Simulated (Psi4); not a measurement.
# C4H6 (methylenecyclopropane) at CCSD/def2-SVP

What is the vertical ionisation energy of C4H6 (methylenecyclopropane) at CCSD/def2-SVP? 

The results are computed with Psi4 1.11.

2 further runs of the same task are left out: 2 set aside as unsound or not needed.

**1. The system as given**

C4H6 has 10 atoms, charge 0, and is taken as a singlet. SMILES: `C=C1CC1`. The shape is that of a PBE0-D4/def2-TZVP optimisation.

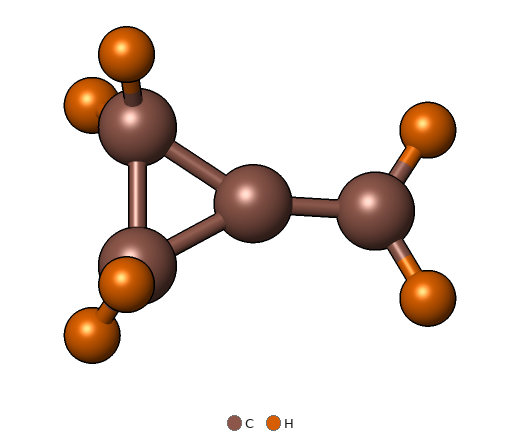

Viewed from a chosen angle; carbon brown, hydrogen orange.

**2. A single-point energy at CCSD/def2-SVP**

Contents of calc.inp:

```
memory 2200 MB

molecule mol {
  0 1
  C     -1.246550     0.749310    -0.827290
  C     -0.267200     0.160900    -0.177320
  C      0.559730    -1.024530     0.014480
  C      0.756050     0.233700     0.858730
  H     -1.784520     0.237140    -1.617880
  H     -1.546990     1.765000    -0.593050
  H      0.122140    -1.892780     0.496620
  H      1.316520    -1.257730    -0.727620
  H      1.642590     0.831980     0.674530
  H      0.448240     0.197000     1.898790
  symmetry c1
  no_reorient
  no_com
}

set {
  basis           def2-SVP
  puream          true
  e_convergence   1e-09
  d_convergence   1e-08
  scf_type        pk
  num_frozen_docc 4
}

energy("ccsd")
```

The run is started by

```bash
$ psi4 -i calc.inp -o calc.out -n 1
```

calc.out:

```text
[...]
  Running in c1 symmetry.
[...]
  Nuclear repulsion =  109.841328026257159
[...]
  Multiplicity = 1
[...]
  Nalpha       = 15
  Nbeta        = 15
[...]
    Number of basis functions: 86
[...]
   @RHF iter   1:  -154.68674170804047   -3.50057e-01   4.14428e-03 DIIS/ADIIS
[...]
   @RHF iter  11:  -154.77784988832590   -2.27089e-11   4.96909e-09 DIIS
[...]
    Orbital Energies [Eh]
    ---------------------
    Doubly Occupied:
       1A    -11.242781     2A    -11.237330     3A    -11.236843
       4A    -11.228531     5A     -1.147489     6A     -0.967222
       7A     -0.825160     8A     -0.723918     9A     -0.649010
      10A     -0.641479    11A     -0.597315    12A     -0.522160
      13A     -0.441902    14A     -0.425082    15A     -0.364319
[...]
  @RHF Final Energy:  -154.77784988832590
   => Energetics <=
    Nuclear Repulsion Energy =            109.8413280262571590
    One-Electron Energy =                -424.7372753692254150
    Two-Electron Energy =                 160.1180974546423670
    Total Energy =                       -154.7778498883259033
[...]
 Multipole Moments:
 ------------------------------------------------------------------------------------
     Multipole            Electronic (a.u.)      Nuclear  (a.u.)        Total (a.u.)
 ------------------------------------------------------------------------------------
 L = 1.  Multiply by 2.5417464519 to convert [e a0] to [Debye]
 Dipole X            :          1.9790255           -1.8705265            0.1084990
 Dipole Y            :         -1.1932305            1.1279586           -0.0652719
 Dipole Z            :          1.3136631           -1.2415690            0.0720941
 Magnitude           :                                                    0.1457052
[...]
      * MP2 total energy                      = -155.317545826444217
[...]
      * CCSD total energy                     = -155.360442670035553
[...]
```

Wall time 23 s (1 thread of Intel Xeon 6975P-C (Granite Rapids), shared host); peak memory 0.57 GiB.

**3. The doublet cation at the same level**

Contents of job.dat:

```
memory 2.2 GB

molecule molecule1 {
  1 2
  C     -1.246550     0.749310    -0.827290
  C     -0.267200     0.160900    -0.177320
  C      0.559730    -1.024530     0.014480
  C      0.756050     0.233700     0.858730
  H     -1.784520     0.237140    -1.617880
  H     -1.546990     1.765000    -0.593050
  H      0.122140    -1.892780     0.496620
  H      1.316520    -1.257730    -0.727620
  H      1.642590     0.831980     0.674530
  H      0.448240     0.197000     1.898790
  units angstrom
  symmetry c1
}

set reference uhf
set puream true
set e_convergence 1e-09
set d_convergence 1e-08
set scf_type pk
set num_frozen_docc 4
set maxiter 100

result, w = energy("ccsd/def2-SVP", return_wfn=True)
```

The run is started by

```bash
$ psi4 -i job.dat -o job.out -n 1
```

job.out:

```text
[...]
  Running in c1 symmetry.
[...]
  Nuclear repulsion =  109.841328026257159
[...]
  Multiplicity = 2
[...]
  Nalpha       = 15
  Nbeta        = 14
[...]
    Number of basis functions: 86
[...]
   @UHF iter   1:  -154.38960706780804   -5.29220e-02   3.48016e-03 ADIIS/DIIS
[...]
   @UHF iter  16:  -154.46902536640471   -9.26548e-12   5.42570e-09 DIIS
[...]
   @S^2 Observed:                7.548435207E-01
[...]
    Orbital Energies [Eh]
    ---------------------
    Alpha Occupied:
       1A    -11.561855     2A    -11.549343     3A    -11.463166
       4A    -11.462612     5A     -1.423182     6A     -1.286097
       7A     -1.053718     8A     -0.987505     9A     -0.906426
      10A     -0.886383    11A     -0.886161    12A     -0.738729
      13A     -0.702521    14A     -0.687515    15A     -0.673539
    Alpha Virtual:
      16A     -0.132413    17A      0.012226    18A      0.023828
      19A      0.029358    20A      0.063082    21A      0.067522
      22A      0.125298    23A      0.130417    24A      0.174175
      25A      0.213742    26A      0.233495    27A      0.262136
[...]
  @UHF Final Energy:  -154.46902536640471
   => Energetics <=
    Nuclear Repulsion Energy =            109.8413280262571590
    One-Electron Energy =                -416.9706979961995330
    Two-Electron Energy =                 152.6603446035376805
    Total Energy =                       -154.4690253664047077
  UHF NO Occupations:
  HONO-2 :   13  A 1.9995225
  HONO-1 :   14  A 1.9988614
[...]
 Multipole Moments:
 ------------------------------------------------------------------------------------
     Multipole            Electronic (a.u.)      Nuclear  (a.u.)        Total (a.u.)
 ------------------------------------------------------------------------------------
 L = 1.  Multiply by 2.5417464519 to convert [e a0] to [Debye]
 Dipole X            :         -1.0303906            0.4120741           -0.6183165
 Dipole Y            :          0.6201187           -0.2484925            0.3716261
 Dipole Z            :         -0.6838196            0.2734950           -0.4103246
 Magnitude           :                                                    0.8299323
[...]
      * MP2 total energy                      = -154.955895364961350
[...]
      * CCSD total energy                     = -155.004984271426935
[...]
```

Wall time 56 s (1 thread of Intel Xeon 6975P-C (Granite Rapids), shared host); peak memory 0.61 GiB.

**4. Outcome**

At CCSD/def2-SVP, 4 core orbitals frozen:

| quantity | value |
| --- | --- |
| singlet C4H6: total energy | -155.36044 Eh |
| singlet C4H6: HOMO energy (Hartree–Fock orbitals) | -9.91 eV |
| singlet C4H6: LUMO energy (Hartree–Fock orbitals) | 4.23 eV |
| singlet C4H6: HOMO–LUMO gap (Hartree–Fock orbitals) | 14.14 eV |
| singlet C4H6: correlation energy (4 core orbitals frozen) | -582.6 mEh |
| singlet C4H6: T1 diagnostic | 0.009 |
| doublet cation: total energy | -155.00498 Eh |
| doublet cation: HOMO energy (Hartree–Fock orbitals) (highest over α and β) | -18.30 eV |
| doublet cation: LUMO energy (Hartree–Fock orbitals) (lowest over α and β) | -6.99 eV |
| doublet cation: correlation energy (4 core orbitals frozen) | -536.0 mEh |
| doublet cation: ⟨S²⟩ of the reference determinant | 0.755 |
| doublet cation: T1 diagnostic | 0.020 |
| vertical ionisation energy (to the doublet cation) | 9.673 eV |

What this shows: The vertical ionisation energy comes to 9.67 eV (933 kJ/mol).
